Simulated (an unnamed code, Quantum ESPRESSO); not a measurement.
## BeSi (Pm-3m): phonons by level of theory

Wanted: the same phonon run on BeSi (Pm-3m) at several levels.

Program: Quantum ESPRESSO 7.5. Level of theory: DFT LDA, scalar-relativistic, plane waves, JTH PAW pseudopotentials. Results are calculated unless marked as measured.

The structure was built from a prototype and need not be the compound's stable phase.

## (1) The structure

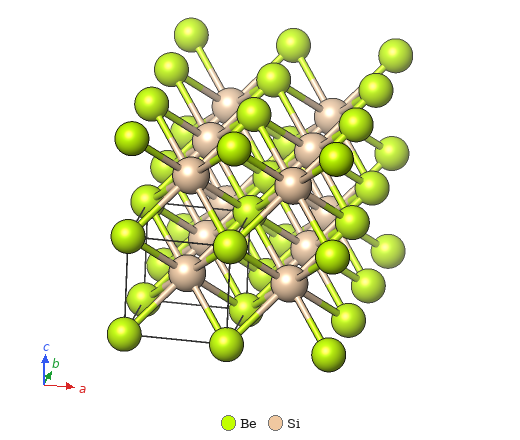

The starting structure, seen slightly off an axis (beryllium green, silicon light orange). 2×3×2 cells are drawn. Some periodic images of atoms are drawn too.

## (2) A first look

Before anything dear is run, a loose run with smearing shows whether this is a metal and how far the cell is from rest.

probe.in reads:

```
&control
   calculation = 'scf'
   prefix = 'x'
   outdir = './tmp'
   pseudo_dir = './pseudo'
   tprnfor = .true.
   tstress = .true.
   verbosity = 'high'
/
&system
   ibrav = 0
   nat = 2
   ntyp = 2
   ecutwfc = 50.0
   ecutrho = 250.0
   occupations = 'smearing'
   smearing = 'gaussian'
   degauss = 0.01
/
&electrons
   conv_thr = 1.0d-07
   mixing_beta = 0.7
   electron_maxstep = 100
/
ATOMIC_SPECIES
 Be      9.0122  Be.upf
 Si     28.0850  Si.upf
CELL_PARAMETERS angstrom
     2.795656530    0.000000000    0.000000000
     0.000000000    2.795656530    0.000000000
     0.000000000    0.000000000    2.795656530
ATOMIC_POSITIONS crystal
 Be     0.000000000   0.000000000   0.000000000
 Si     0.500000000   0.500000000   0.500000000
K_POINTS automatic
 6 6 6 0 0 0
```

Run with:

```
$ OMP_NUM_THREADS=1 mpirun -n 4 pw.x -nk 4 -in probe.in > probe.out
```

What it wrote:

```text
[banners, grids, parts of the stress and lines that vanish by symmetry left out]
Program PWSCF v.7.5
     file Be.upf: wavefunction(s)  2P 0P renormalized
     file Si.upf: wavefunction(s)  0S 0P renormalized
[...]
kinetic-energy cutoff     =      50.0000  Ry
     charge density cutoff     =     250.0000  Ry
     scf convergence threshold =      1.0E-07
[...]
Exchange-correlation= SLA PW NOGX NOGC
                           (   1   4   0   0   0   0   0)
[...]
48 Sym. Ops., with inversion, found
[...]
(     0          1          0      )
                  (     0          0          1      )
[...]
(  0.0000000  1.0000000  0.0000000 )
                  (  0.0000000  0.0000000  1.0000000 )
[...]
(     0         -1          0      )
                  (     0          0          1      )
[...]
(  0.0000000 -1.0000000  0.0000000 )
[...]
(     0          0          1      )
                  (     1          0          0      )
[...]
( -1.0000000  0.0000000  0.0000000 )
                  (  0.0000000  1.0000000  0.0000000 )
[...]
number of k points=    20  Gaussian smearing, width (Ry)=  0.0100
[...]
End of self-consistent calculation
[...]
the Fermi energy is    10.3302 ev
!    total energy              =     -73.77656051 Ry
[...]
convergence has been achieved in   5 iterations
[...]
atom    1 type  1   force =     0.00000000    0.00000000    0.00000000
     atom    2 type  2   force =     0.00000000    0.00000000    0.00000000
[...]
Total force =     0.000000     Total SCF correction =     0.000000
[...]
total   stress  (Ry/bohr**3)                   (kbar)     P=       -6.59
[...]
XML data file, charge density, pseudopotentials, collected wavefunctions

   JOB DONE.
```

Elapsed: 1.2 s, on 4 MPI ranks of Arm Neoverse V2, shared host.

This step gave:

- volume per atom: 10.92 Å³
- pressure: -0.659 GPa
- gap on the k-mesh: 0 eV

No gap opens on this mesh, so smearing is kept; the start stands at -0.66 GPa.

## (3) Relaxation

The harmonic expansion starts where the forces on the atoms vanish, and stress shifts the frequencies, so cell and atoms are relaxed with tight thresholds.

relax.in reads:

```
&control
   calculation = 'vc-relax'
   prefix = 'x'
   outdir = './tmp'
   pseudo_dir = './pseudo'
   tprnfor = .true.
   tstress = .true.
   forc_conv_thr = 2.0d-05
   etot_conv_thr = 1.0d-07
   nstep = 40
/
&system
   ibrav = 0
   nat = 2
   ntyp = 2
   ecutwfc = 50.0
   ecutrho = 250.0
   occupations = 'smearing'
   smearing = 'mv'
   degauss = 0.02
/
&electrons
   conv_thr = 1.0d-11
   mixing_beta = 0.7
   electron_maxstep = 100
/
&ions
/
&cell
   press_conv_thr = 0.2
/
ATOMIC_SPECIES
 Be      9.0122  Be.upf
 Si     28.0850  Si.upf
CELL_PARAMETERS angstrom
     2.795656530    0.000000000    0.000000000
     0.000000000    2.795656530    0.000000000
     0.000000000    0.000000000    2.795656530
ATOMIC_POSITIONS crystal
 Be     0.000000000   0.000000000   0.000000000
 Si     0.500000000   0.500000000   0.500000000
K_POINTS automatic
 12 12 12 0 0 0
```

Run with:

```
$ OMP_NUM_THREADS=1 mpirun -n 4 pw.x -nk 4 -in relax.in > relax.out
```

What it wrote:

```text
[banners, grids, parts of the stress and lines that vanish by symmetry left out]
[banner, memory and clock lines left out]
Program PWSCF v.7.5

[...]
kinetic-energy cutoff     =      50.0000  Ry
     charge density cutoff     =     250.0000  Ry
     scf convergence threshold =      1.0E-11
[...]
energy convergence thresh.=      1.0E-07
     force convergence thresh. =      2.0E-05
     press convergence thresh. =      2.0E-01
     Exchange-correlation= SLA PW NOGX NOGC
                           (   1   4   0   0   0   0   0)
[...]
48 Sym. Ops., with inversion, found
[...]
number of k points=    84  Marzari-Vanderbilt smearing, width (Ry)=  0.0200
[...]
End of self-consistent calculation
[...]
the Fermi energy is    10.5852 ev
!    total energy              =     -73.78105185 Ry
[...]
convergence has been achieved in   7 iterations
[...]
atom    1 type  1   force =     0.00000000    0.00000000    0.00000000
     atom    2 type  2   force =     0.00000000    0.00000000    0.00000000
     Total force =     0.000000     Total SCF correction =     0.000000
[...]
total   stress  (Ry/bohr**3)                   (kbar)     P=        0.06
[...]
bfgs converged in   1 scf cycles and   0 bfgs steps
[...]
End of BFGS Geometry Optimization
     Final enthalpy           =     -73.7810518527 Ry
[...]
CELL_PARAMETERS (angstrom)
[...]
ATOMIC_POSITIONS (crystal)
Be               0.0000000000        0.0000000000        0.0000000000
Si               0.5000000000        0.5000000000        0.5000000000
[...]
Final scf calculation at the relaxed structure.
[...]
kinetic-energy cutoff     =      50.0000  Ry
     charge density cutoff     =     250.0000  Ry
     scf convergence threshold =      1.0E-11
[...]
press convergence thresh. =      2.0E-01
     Exchange-correlation= SLA PW NOGX NOGC
                           (   1   4   0   0   0   0   0)
[...]
48 Sym. Ops., with inversion, found
[...]
number of k points=    84  Marzari-Vanderbilt smearing, width (Ry)=  0.0200
[...]
c_bands:  1 eigenvalues not converged
     c_bands:  1 eigenvalues not converged
     c_bands:  1 eigenvalues not converged
[...]
End of self-consistent calculation
[...]
the Fermi energy is    10.5852 ev
!    total energy              =     -73.78105185 Ry
[...]
convergence has been achieved in   7 iterations
[...]
atom    1 type  1   force =     0.00000000    0.00000000    0.00000000
     atom    2 type  2   force =     0.00000000    0.00000000    0.00000000
     Total force =     0.000000     Total SCF correction =     0.000000
[...]
total   stress  (Ry/bohr**3)                   (kbar)     P=        0.07
[...]
XML data file, charge density, pseudopotentials, collected wavefunctions
```

It took 4.2 s on 4 MPI ranks; 16 s of CPU time.

Little changed from the start: no atom moved by 0.005 Å and no cell edge by 0.1 %.

Numbers from this step:

```yaml
pressure: 0.007000 GPa
```

## (4) Ground state

The response is built on this ground state, so it is converged far tighter than an energy would need. Smearing stays on, as the first look found no gap above 0.3 eV.

scf.in, as its differences from relax.in of step 3:

```diff
@@ -1,3 +1,3 @@
 &control
-   calculation = 'vc-relax'
+   calculation = 'scf'
    prefix = 'x'
@@ -7,5 +7,2 @@
    tstress = .true.
-   forc_conv_thr = 2.0d-05
-   etot_conv_thr = 1.0d-07
-   nstep = 40
 /
@@ -22,10 +19,5 @@
 &electrons
-   conv_thr = 1.0d-11
+   conv_thr = 1.0d-12
    mixing_beta = 0.7
    electron_maxstep = 100
-/
-&ions
-/
-&cell
-   press_conv_thr = 0.2
 /
```

Run with:

```
$ OMP_NUM_THREADS=1 mpirun -n 4 pw.x -nk 4 -in scf.in > scf.out
```

What it wrote:

```text
[banners, grids, parts of the stress and lines that vanish by symmetry left out]
[banner, memory and clock lines left out]
Program PWSCF v.7.5

[...]
kinetic-energy cutoff     =      50.0000  Ry
     charge density cutoff     =     250.0000  Ry
     scf convergence threshold =      1.0E-12
[...]
Exchange-correlation= SLA PW NOGX NOGC
                           (   1   4   0   0   0   0   0)
[...]
48 Sym. Ops., with inversion, found
[...]
number of k points=    84  Marzari-Vanderbilt smearing, width (Ry)=  0.0200
[...]
End of self-consistent calculation
[...]
the Fermi energy is    10.5852 ev
!    total energy              =     -73.78105185 Ry
[...]
convergence has been achieved in   8 iterations
[...]
atom    1 type  1   force =     0.00000000    0.00000000    0.00000000
     atom    2 type  2   force =     0.00000000    0.00000000    0.00000000
     Total force =     0.000000     Total SCF correction =     0.000000
[...]
total   stress  (Ry/bohr**3)                   (kbar)     P=        0.06
[...]
XML data file, charge density, pseudopotentials, collected wavefunctions
```

Elapsed: 2.5 s, on 4 MPI ranks.

This step gave:

```yaml
pressure: 0.006000 GPa
```

The cell stands at 0.0060 GPa, close enough for phonons.

## (5) Zone-centre response

At q = 0 one unit cell holds all displacements; symmetry groups them into irreducible representations that are solved one by one. With smeared occupations no response to a homogeneous field can be asked.

ph.in reads:

```
phonons
&inputph
   prefix = 'x'
   outdir = './tmp'
   fildyn = 'g.dyn'
   tr2_ph = 1.0d-18
   alpha_mix(1) = 0.4
   nmix_ph = 8
/
0.000000000000 0.000000000000 0.000000000000
```

Run with:

```
$ OMP_NUM_THREADS=1 mpirun -n 4 ph.x -nk 4 -in ph.in > ph.out
```

What it wrote:

```text
[banners, grids, parts of the stress and lines that vanish by symmetry left out]
[banner, memory and clock lines left out]
Program PHONON v.7.5

     ./tmp/x.save/

     file Be.upf: wavefunction(s)  2P 0P renormalized
     file Si.upf: wavefunction(s)  0S 0P renormalized

     IMPORTANT: XC functional enforced from input :
     Exchange-correlation= PW
                           (   1   4   0   0   0   0   0)
     Any further DFT definition will be discarded
     Please, verify this is what you really want

     G-vector sticks info

     Check: negative core charge=   -0.000002

     negative rho (up, down):  7.074E-03 0.000E+00
     Reading collected, re-writing distributed wavefunctions in ./tmp/

     Number and degeneracy of irreps per q-point
       N         xq(1)         xq(2)         xq(3)   N irreps
       1   0.000000000   0.000000000   0.000000000       2
        3   3

     Calculation of q =    0.0000000   0.0000000   0.0000000

     phonons

     bravais-lattice index     =            0
     lattice parameter (alat)  =       5.2830  a.u.
     unit-cell volume          =     147.4511 (a.u.)^3
     number of atoms/cell      =            2
     number of atomic types    =            2
     kinetic-energy cut-off    =      50.0000  Ry
     charge density cut-off    =     250.0000  Ry
     convergence threshold     =      1.0E-18
     beta                      =       0.4000
     number of iterations used =            8
     Exchange-correlation= PW
                           (   1   4   0   0   0   0   0)

     celldm(1)=    5.28303  celldm(2)=    0.00000  celldm(3)=    0.00000
     celldm(4)=    0.00000  celldm(5)=    0.00000  celldm(6)=    0.00000

     crystal axes: (cart. coord. in units of alat)
               a(1) = (  1.0000  0.0000  0.0000 )
               a(2) = (  0.0000  1.0000  0.0000 )
               a(3) = (  0.0000  0.0000  1.0000 )

     reciprocal axes: (cart. coord. in units 2 pi/alat)
               b(1) = (  1.0000  0.0000  0.0000 )
               b(2) = (  0.0000  1.0000  0.0000 )
               b(3) = (  0.0000  0.0000  1.0000 )

     Atoms inside the unit cell:

     Cartesian axes

     site n.  atom      mass           positions (alat units)
        1  Be      9.0122   tau(    1) = (    0.00000    0.00000    0.00000  )
        2  Si     28.0850   tau(    2) = (    0.50000    0.50000    0.50000  )

     Computing dynamical matrix for
                    q = (   0.0000000   0.0000000   0.0000000 )

     49 Sym.Ops. (with q -> -q+G )

     G cutoff =  176.7444  (   9795 G-vectors)     FFT grid: ( 27, 27, 27)
     G cutoff =  141.3955  (   7075 G-vectors)  smooth grid: ( 24, 24, 24)

     number of k points=    84  Marzari-Vanderbilt smearing, width (Ry)=  0.0200
                       cart. coord. in units 2pi/alat
        k(    1) = (   0.0000000   0.0000000   0.0000000), wk =   0.0011574
        k(    2) = (   0.0000000   0.0000000   0.0833333), wk =   0.0069444
        k(    3) = (   0.0000000   0.0000000   0.1666667), wk =   0.0069444
        [... further k-points left out ...]

     PseudoPot. # 1 for Be read from file:
     ./pseudo/Be.upf
     Pseudo is Projector augmented-wave + core cor, Zval =  4.0
     Shape of augmentation charge: SINC**2
     Using radial grid of  888 points,  4 beta functions with:
                l(1) =   0
                l(2) =   0
                l(3) =   1
                l(4) =   1
     Q(r) pseudized with 0 coefficients

     PseudoPot. # 2 for Si read from file:
     ./pseudo/Si.upf
     Pseudo is Projector augmented-wave + core cor, Zval =  4.0
     Shape of augmentation charge: BESSEL
     Using radial grid of  988 points,  4 beta functions with:
                l(1) =   0
                l(2) =   0
                l(3) =   1
                l(4) =   1
     Q(r) pseudized with 0 coefficients

     Mode symmetry, O_h (m-3m)  point group:

     Atomic displacements:
     There are    2 irreducible representations

     Representation     1      3 modes -  To be done

     Representation     2      3 modes -  To be done

     Alpha used in Ewald sum =   2.6000

     negative rho (up, down):  7.074E-03 0.000E+00

     Representation #   1 modes #   1   2   3

     Self-consistent Calculation
      iter #   1   av.it.:   4.6
      thresh= 1.000E-02 alpha_mix =  0.400 |ddv_scf|^2 =  6.659E-08
      iter #   2   av.it.:  11.1
      thresh= 2.580E-05 alpha_mix =  0.400 |ddv_scf|^2 =  1.707E-08
      iter #   3   av.it.:  11.4
      thresh= 1.307E-05 alpha_mix =  0.400 |ddv_scf|^2 =  7.530E-10
      iter #   4   av.it.:  11.7
      thresh= 2.744E-06 alpha_mix =  0.400 |ddv_scf|^2 =  1.156E-11
      iter #   5   av.it.:  11.8
      thresh= 3.400E-07 alpha_mix =  0.400 |ddv_scf|^2 =  1.794E-12
      iter #   6   av.it.:  12.0
      thresh= 1.339E-07 alpha_mix =  0.400 |ddv_scf|^2 =  7.045E-15
      iter #   7   av.it.:  12.5
      thresh= 8.393E-09 alpha_mix =  0.400 |ddv_scf|^2 =  9.986E-17
      iter #   8   av.it.:  12.0
      thresh= 9.993E-10 alpha_mix =  0.400 |ddv_scf|^2 =  1.228E-18
      iter #   9   av.it.:  12.5
      thresh= 1.108E-10 alpha_mix =  0.400 |ddv_scf|^2 =  8.427E-22

     End of self-consistent calculation

     Convergence has been achieved

     Representation #   2 modes #   4   5   6

     Self-consistent Calculation
      iter #   1   av.it.:   6.0
      thresh= 1.000E-02 alpha_mix =  0.400 |ddv_scf|^2 =  7.697E-07
      iter #   2   av.it.:  10.0
      thresh= 8.773E-05 alpha_mix =  0.400 |ddv_scf|^2 =  1.158E-07
      iter #   3   av.it.:  11.0
      thresh= 3.403E-05 alpha_mix =  0.400 |ddv_scf|^2 =  4.634E-09
      iter #   4   av.it.:  12.1
      thresh= 6.807E-06 alpha_mix =  0.400 |ddv_scf|^2 =  6.074E-11
      iter #   5   av.it.:  10.8
      thresh= 7.794E-07 alpha_mix =  0.400 |ddv_scf|^2 =  3.091E-12
      iter #   6   av.it.:  11.2
      thresh= 1.758E-07 alpha_mix =  0.400 |ddv_scf|^2 =  3.730E-14
      iter #   7   av.it.:  12.2
      thresh= 1.931E-08 alpha_mix =  0.400 |ddv_scf|^2 =  3.141E-17
      iter #   8   av.it.:  11.9
      thresh= 5.605E-10 alpha_mix =  0.400 |ddv_scf|^2 =  6.192E-18
      iter #   9   av.it.:  11.1
      thresh= 2.488E-10 alpha_mix =  0.400 |ddv_scf|^2 =  1.080E-21

     End of self-consistent calculation

     Convergence has been achieved

     Number of q in the star =    1
     List of q in the star:
          1   0.000000000   0.000000000   0.000000000

     Diagonalizing the dynamical matrix

     q = (    0.000000000   0.000000000   0.000000000 )

 **************************************************************************
     freq (    1) =      -0.204423 [THz] =      -6.818816 [cm-1]
     freq (    2) =      -0.204423 [THz] =      -6.818816 [cm-1]
     freq (    3) =      -0.204423 [THz] =      -6.818816 [cm-1]
     freq (    4) =       9.312472 [THz] =     310.630637 [cm-1]
     freq (    5) =       9.312472 [THz] =     310.630637 [cm-1]
     freq (    6) =       9.312472 [THz] =     310.630637 [cm-1]
 **************************************************************************

     Mode symmetry, O_h (m-3m)  point group:

     freq (   1-   3) =         -6.8  [cm-1]   --> T_1u G_15  G_4- I
     freq (   4-   6) =        310.6  [cm-1]   --> T_1u G_15  G_4- I
```

Run time: 22 s. Hardware: 4 MPI ranks.

Numbers from this step:

* largest acoustic frequency at the zone centre before the sum rule: -6.82 cm⁻¹
* highest optical zone-centre mode (no LO-TO term): 310.6 cm⁻¹
* lowest optical zone-centre mode: 310.6 cm⁻¹

The acoustic modes at Γ come out as far as 6.8 cm⁻¹ from zero, where they should vanish, a small numerical error.

## (6) Zone-centre analysis

A rigid shift of the crystal must cost nothing, but grids and finite bases break this; the acoustic sum rule is imposed before the matrix is diagonalised again.

dynmat.in reads:

```
&input
   fildyn = 'g.dyn'
   asr = 'simple'
   fileig = 'dynmat.eig'
/
```

Run with:

```
$ dynmat.x -in dynmat.in > dynmat.out
```

What it wrote:

```text
[banner, memory and clock lines left out]
Program DYNMAT v.7.5

     Reading Dynamical Matrix from file g.dyn
     ...Force constants read
     ...epsilon and Z* not read (not found on file)
     A direction for q was not specified:TO-LO splitting will be absent

     Polarizability (A^3 units)
     multiply by 1.000000 for Clausius-Mossotti correction
         0.000000    0.000000    0.000000
         0.000000    0.000000    0.000000
         0.000000    0.000000    0.000000

     IR activities are in (D/A)^2/amu units

# mode   [cm-1]    [THz]      IR
    1     -0.00   -0.0000    0.0000
    2      0.00    0.0000    0.0000
    3      0.00    0.0000    0.0000
    4    310.82    9.3181    0.0000
    5    310.82    9.3181    0.0000
    6    310.82    9.3181    0.0000
```

The job ended after 0.47 s (1 thread).

Numbers from this step:

```
highest optical zone-centre mode (no LO-TO term) : 310.8 cm⁻¹
lowest optical zone-centre mode                  : 310.8 cm⁻¹
```

Unit eigenvectors of the mass-weighted matrix after the sum rule; no LO-TO term. Modes at Γ, with each element's share of the kinetic energy:

```csv
mode,frequency (cm⁻¹),symmetry,Be %,Si %
1,0.0,acoustic,24,76
2,0.0,acoustic,24,76
3,0.0,acoustic,24,76
4,310.8,T1u,76,24
5,310.8,T1u,76,24
6,310.8,T1u,76,24
```

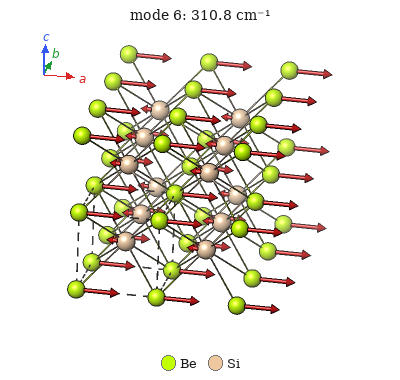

Displacement patterns of mode 6 at Γ; arrows are exaggerated. 2×3×2 cells are drawn. Some periodic images of atoms are drawn too.

The rule moves no optical mode by more than 0.2 cm⁻¹.

## (7) Relaxing the cell and atoms, LDA, GBRV ultrasoft

Each level has its own equilibrium cell, and frequencies belong to that cell.

The potential files change with the level, under the same file names as before.

This step: DFT LDA, scalar-relativistic, plane waves, GBRV ultrasoft pseudopotentials (Quantum ESPRESSO 7.5).

relax.in, as its differences from that of step 3:

```diff
@@ -15,4 +15,4 @@
    ntyp = 2
-   ecutwfc = 50.0
-   ecutrho = 250.0
+   ecutwfc = 45.0
+   ecutrho = 270.0
    occupations = 'smearing'
```

Run with:

```
$ OMP_NUM_THREADS=1 mpirun -n 4 pw.x -nk 4 -in relax.in > relax.out
```

What it wrote:

```text
[banners, grids, parts of the stress and lines that vanish by symmetry left out]
[banner, memory and clock lines left out]
Program PWSCF v.7.5

[...]
kinetic-energy cutoff     =      45.0000  Ry
     charge density cutoff     =     270.0000  Ry
     scf convergence threshold =      1.0E-11
[...]
energy convergence thresh.=      1.0E-07
     force convergence thresh. =      2.0E-05
     press convergence thresh. =      2.0E-01
     Exchange-correlation= SLA  PZ   NOGX NOGC
                           (   1   1   0   0   0   0   0)
[...]
48 Sym. Ops., with inversion, found
[...]
number of k points=    84  Marzari-Vanderbilt smearing, width (Ry)=  0.0200
[...]
End of self-consistent calculation
[...]
the Fermi energy is    10.3270 ev
!    total energy              =     -37.55151071 Ry
[...]
press convergence thresh. =      2.0E-01
     Exchange-correlation= SLA  PZ   NOGX NOGC
                           (   1   1   0   0   0   0   0)
[...]
48 Sym. Ops., with inversion, found
[...]
number of k points=    84  Marzari-Vanderbilt smearing, width (Ry)=  0.0200
[...]
c_bands:  1 eigenvalues not converged
     c_bands:  1 eigenvalues not converged
[...]
End of self-consistent calculation
[...]
the Fermi energy is    10.3270 ev
!    total energy              =     -37.55151071 Ry
[...]
convergence has been achieved in   7 iterations
[...]
atom    1 type  1   force =     0.00000000    0.00000000    0.00000000
     atom    2 type  2   force =     0.00000000    0.00000000    0.00000000
     Total force =     0.000000     Total SCF correction =     0.000000
[...]
total   stress  (Ry/bohr**3)                   (kbar)     P=       -0.08
[...]
XML data file, charge density, pseudopotentials, collected wavefunctions
```

The job ended after 4.2 s (4 MPI ranks; 17 s of CPU time).

Little changed from the start: no atom moved by 0.005 Å and no cell edge by 0.1 %.

Read from the output:

| Item | Value |
| --- | --- |
| pressure | -0.008 GPa |

[end of part 1 of 2]

[Host names and launcher messages were left out of these logs when they were recorded.]

[Logs are printed without paths, hosts, clocks, repeated set-up lines and the standing remarks that a program may print on its own settings, such as how far it seeks lower states.]

[Hosts, paths, dates, database ids (printed as entryN), source tags and the programs' standing remarks are cut or masked in the printed files.]
